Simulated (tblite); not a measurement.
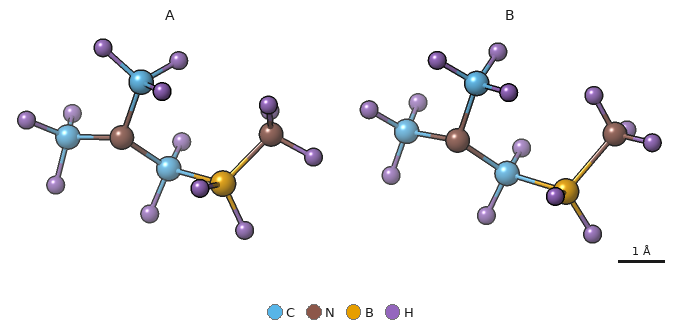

Two geometries of C$_{3}$H$_{13}$BN$_{2}$, drawn at one scale. One is the start of a relaxation, the other its converged end. Style: ball-and-stick. Shown at a tilt.

Theory: GFN2-xTB geometry optimisation, gas phase in tblite. 

**Which geometry has the lower energy?**

Structure B is the relaxed one. The atom that moves furthest after the best rigid fit is an H atom (0.66 Å). By element the largest moves are H 0.66 Å, B 0.19 Å, C 0.19 Å, N 0.12 Å. Near-neighbour distances that change, for instance: B–N 1.512 → 1.660 Å, H–N 1.060 → 1.013 Å, C–H 1.128 → 1.091 Å, B–C 1.596 → 1.631 Å. Among the angles between lasting bonds that change: N–C–B 106.9° → 117.0°, C–B–H 106.3° → 114.4°, C–N–C 118.3° → 110.9°. Groups turn about B–N by about 40°, C–N by about 30°. Over 102 geometry steps the energy falls by 80.8 kJ/mol. Cost: 0.88 s on 1 thread of Arm Neoverse N1, on a shared host.
